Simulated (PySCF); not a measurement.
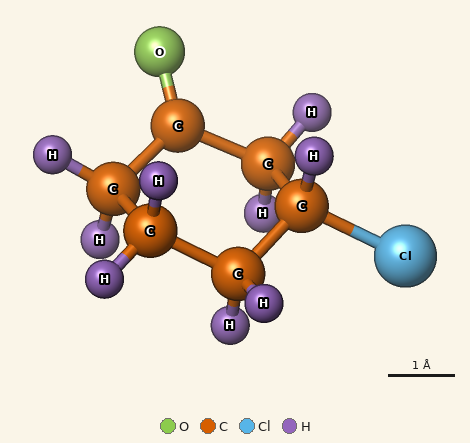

Fig. 1: The structure (ball-and-stick view, seen at a tilt). Bond lengths as drawn: C–C 1.51 to 1.53 Å, C–Cl 1.80 Å, C–H 1.09 Å and C–O 1.20 Å.

## Excited-state calculation of C$_{6}$H$_{9}$ClO

The run: excited-state calculation of C$_{6}$H$_{9}$ClO. Method and program: TDDFT HSE06/pcSseg-1, vertical, gas phase, core orbitals frozen in the response (PySCF 2.14.0).

The geometry comes from this level: GFN2-xTB. It belongs to a series of runs on one base structure; here: HSE06/pcSseg-1; 25 states.

**The input**
```
{"job": {"kind": "uv", "xc": "HSE06", "basis": "pcSseg-1", "nstates": 25, "ntriplets": 5, "tda": false}, "charge": 0, "multiplicity": 1}
O     -1.953657    -1.245918     1.424795
C     -1.150056    -0.861536     0.617551
C      0.218827    -1.476539     0.446613
C      1.308677    -0.403332     0.486165
C      1.039758     0.680899    -0.553904
C     -0.312054     1.318923    -0.279000
Cl    -0.630900     2.605106    -1.493420
C     -1.431224     0.287062    -0.334664
H      0.242626    -1.983413    -0.521321
H      0.378286    -2.220203     1.228553
H      2.279490    -0.863560     0.296514
H      1.338953     0.044713     1.481683
H      1.039027     0.245764    -1.555436
H      1.821746     1.440748    -0.516206
H     -0.309088     1.823111     0.691250
H     -1.496226    -0.119690    -1.347189
H     -2.391182     0.739894    -0.081894
```

The first line tells a small driver script what to run in PySCF; the rest is the geometry in Å.

Run as:
```bash
OMP_NUM_THREADS=1 python <driver script> task.json out
```

**The program's output**
```
coarse grid: 14808 points
cycle   1  E = -768.7682566828  dE =  1.085e+00  |g| = 8.106e-01  |ddm| = 3.720e+00
cycle   2  E = -768.3365222472  dE =  4.317e-01  |g| = 1.684e+00  |ddm| = 2.635e+00
cycle   3  E = -768.8937003777  dE = -5.572e-01  |g| = 2.088e-01  |ddm| = 2.109e+00
cycle   4  E = -768.9032258194  dE = -9.525e-03  |g| = 6.760e-02  |ddm| = 2.224e-01
cycle   5  E = -768.9042283018  dE = -1.002e-03  |g| = 1.581e-02  |ddm| = 6.888e-02
cycle   6  E = -768.9042828944  dE = -5.459e-05  |g| = 4.713e-03  |ddm| = 2.275e-02
cycle   7  E = -768.9042874901  dE = -4.596e-06  |g| = 1.512e-03  |ddm| = 5.282e-03
final grid: 138552 points
cycle   8  E = -768.9704858121  dE = -6.498e-05  |g| = 7.506e-03  |ddm| = 3.389e-02
cycle   9  E = -768.9704596721  dE =  2.614e-05  |g| = 1.334e-02  |ddm| = 1.643e-02
cycle  10  E = -768.9704980878  dE = -3.842e-05  |g| = 2.450e-03  |ddm| = 1.205e-02
cycle  11  E = -768.9704992369  dE = -1.149e-06  |g| = 3.908e-04  |ddm| = 2.264e-03
cycle  12  E = -768.9704992644  dE = -2.750e-08  |g| = 1.120e-04  |ddm| = 5.050e-04
cycle  13  E = -768.9704992670  dE = -2.566e-09  |g| = 4.392e-05  |ddm| = 1.543e-04
cycle  14  E = -768.9704992674  dE = -4.566e-10  |g| = 6.387e-06  |ddm| = 4.046e-05
```

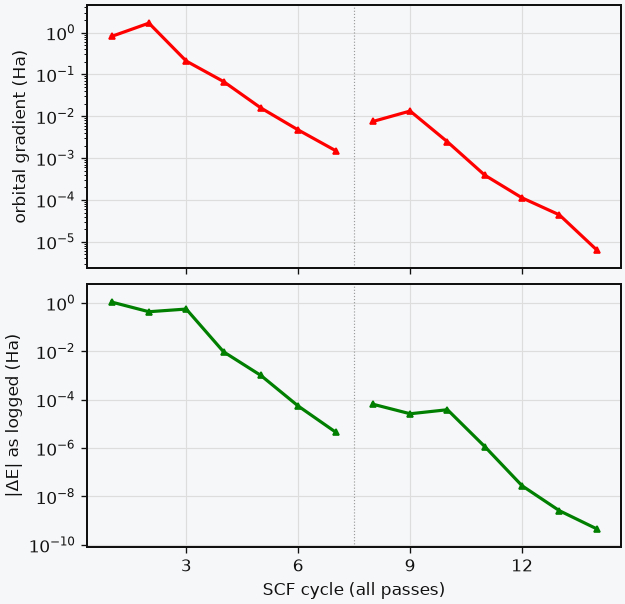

Fig. 2: Convergence of the self-consistent field: orbital gradient and size of the energy change against the SCF cycle. The dotted line marks the change from a coarse to the final integration grid. The first 7 cycles use a coarse grid, the final grid takes over at cycle 8, and the field converges after 14 cycles in all.

```
converged SCF energy = -768.9704992674

Static polarisability (au): isotropic 74.809, principal 58.602 74.350 91.474

Singlet excitations
state   eV       nm        f      main configurations
  1   4.2686    290.5   0.00054   H->L 0.95
  2   6.5117    190.4   0.00281   H-1->L 0.97
  3   6.6154    187.4   0.00443   H-2->L 0.93
  4   7.0094    176.9   0.00878   H->L+1 0.91
  5   7.6534    162.0   0.00155   H->L+2 0.91
  6   7.6619    161.8   0.01609   H-3->L 0.48, H-4->L 0.33
  7   7.7651    159.7   0.01814   H->L+3 0.46, H-5->L 0.24, H-1->L+1 0.12
  8   7.8037    158.9   0.03318   H->L+3 0.38, H-5->L 0.34, H-3->L 0.12
  9   7.9524    155.9   0.00827   H-1->L+1 0.56, H-4->L 0.22
 10   8.0120    154.7   0.02123   H-4->L 0.34, H-5->L 0.28, H-3->L 0.15
 11   8.0777    153.5   0.04829   H-2->L+1 0.69, H->L+3 0.09
 12   8.3212    149.0   0.01617   H->L+4 0.94
 13   8.7236    142.1   0.01938   H->L+5 0.39, H-7->L 0.32, H-6->L 0.16
 14   8.7629    141.5   0.00624   H->L+5 0.46, H-7->L 0.45
 15   8.7952    141.0   0.01069   H-1->L+2 0.77, H-7->L 0.09
 16   8.9252    138.9   0.03636   H-2->L+2 0.64, H-6->L 0.15
 17   8.9743    138.2   0.02344   H-6->L 0.24, H-2->L+2 0.21, H->L+6 0.17
 18   9.0354    137.2   0.01313   H-1->L+3 0.76, H-1->L+2 0.09
 19   9.0482    137.0   0.02510   H->L+6 0.69
 20   9.2019    134.7   0.01066   H-2->L+3 0.80
 21   9.3072    133.2   0.03940   H-8->L 0.44, H-9->L 0.21, H->L+7 0.12
 22   9.3500    132.6   0.01438   H->L+7 0.62, H-8->L 0.26
 23   9.4283    131.5   0.05024   H-9->L 0.30, H-8->L 0.22, H->L+7 0.14
 24   9.5090    130.4   0.01260   H-3->L+1 0.52, H->L+8 0.21, H-9->L 0.14
 25   9.5282    130.1   0.01352   H-1->L+4 0.90

Triplet excitations (Tamm-Dancoff, eV): 3.6599 5.8847 6.2377 6.2857 6.8462
```

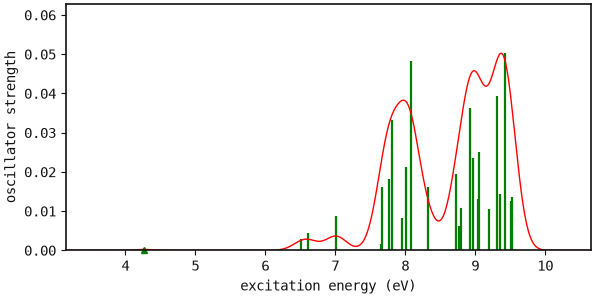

Fig. 3: Computed excitations as sticks (degenerate states added up, dark ones marked on the axis), with a Gaussian envelope of 0.35 eV full width at half maximum, scaled to the tallest. Of the 25 states the lowest lies at 4.27 eV (f = 0.001); the strongest line is at 9.43 eV, or 132 nm (f = 0.050).

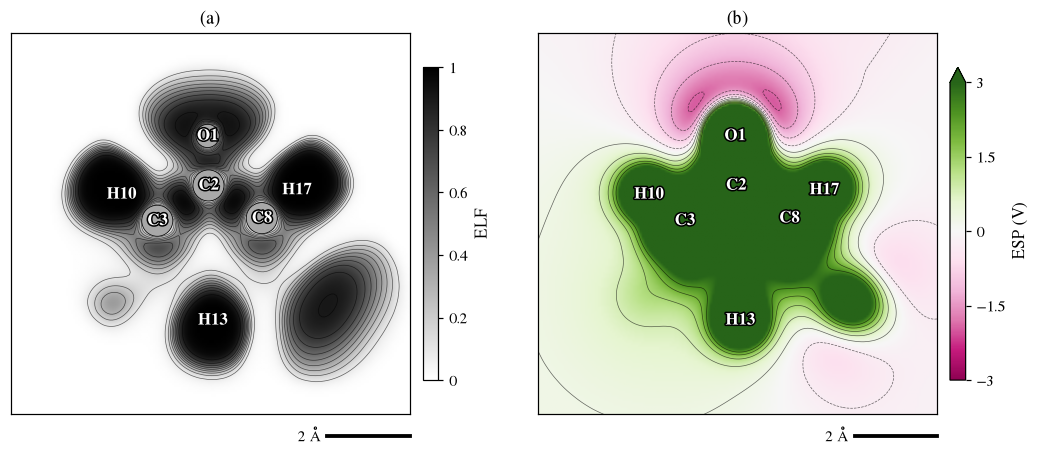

Fig. 4: (a) electron localisation function; (b) electrostatic potential on the plane of atoms C3, C2 and C8. Grey discs, where drawn, cover atomic cores. The section cuts through O, C and H sites. C–O (1.20 Å): the ELF peaks at about 0.85 between the atoms (a multiple bond by its length, whose ELF region spreads away from the axis). C–C (1.51 Å): the ELF peaks at about 0.95 between the atoms, which marks a shared electron pair. C–H (1.09 Å): the ELF climbs to about 1 towards the hydrogen, as it does in any bond to H (a covalent bond by its length).

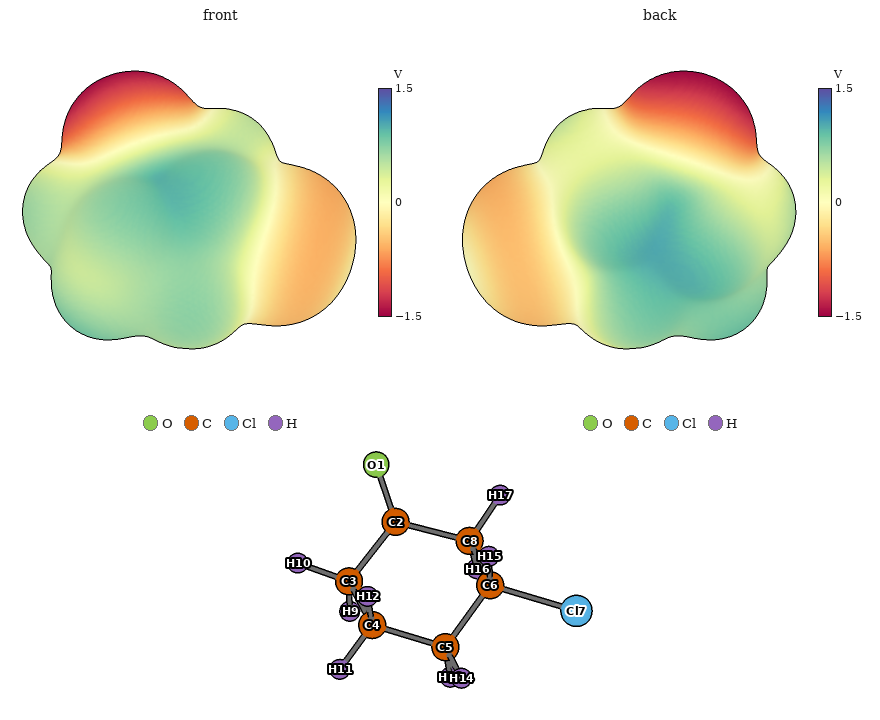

Fig. 5: The electrostatic potential painted on the density surface at 0.001 e/bohr³, seen at a tilt and from behind; the colour scale runs from red (negative) to blue (positive). The bare structure is drawn below in the same view.

**Summary**

- outcome: converged
- total energy: −768.970499 hartree
- HOMO: −6.96 eV
- LUMO: −1.28 eV
- dipole moment: 2.78 D
- mean polarisability: 74.81 a.u.
- lowest singlet excitation: 4.27 eV
- hardware: 1 CPU thread, shared host
- wall time: 90 s
- peak memory: 0.97 GiB

Settings chosen away from the usual ones: HSE06/pcSseg-1; 25 states.

Hardware: one thread of Arm Neoverse V1. The machine was shared with other jobs.
